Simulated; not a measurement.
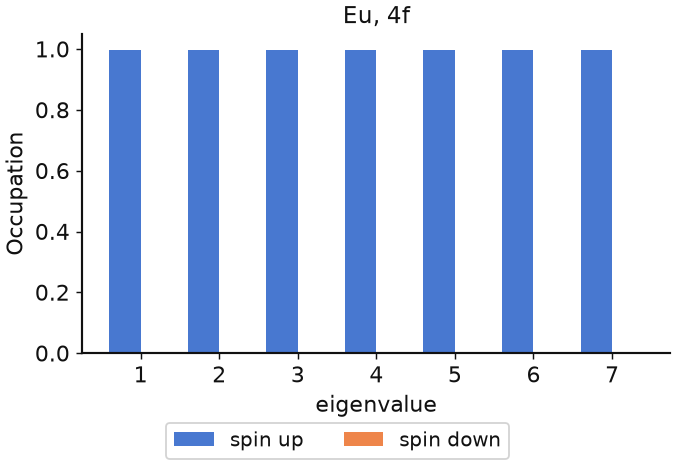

Eigenvalues of the local occupation matrix of the f shell (Löwdin-orthogonalised atomic projectors).

Calculation on Eu, space group P6_3/mmc, 2 atoms in the cell, hcp type.

Method: DFT PBE+U, scalar-relativistic, plane waves, PAW, Ueff = 6 eV on Eu f, spin-polarised, 6×6×4 k mesh, 600 eV cutoff.

Q: How many states of the shell are filled, counting eigenvalues over 0.6?

A: Counting eigenvalues over 0.6 as filled, Eu has 7 filled f states (f⁷), 7 up and 0 down; the eigenvalues sum to 7.0.

Spin-orbit coupling is left out, which matters for Eu. Open shells can settle in several states, and this one need not be the lowest.

The PBE+U single point behind this (2 atoms in its input) took 13 s of wall time on 4 threads (processor not recorded). The program was a development build.
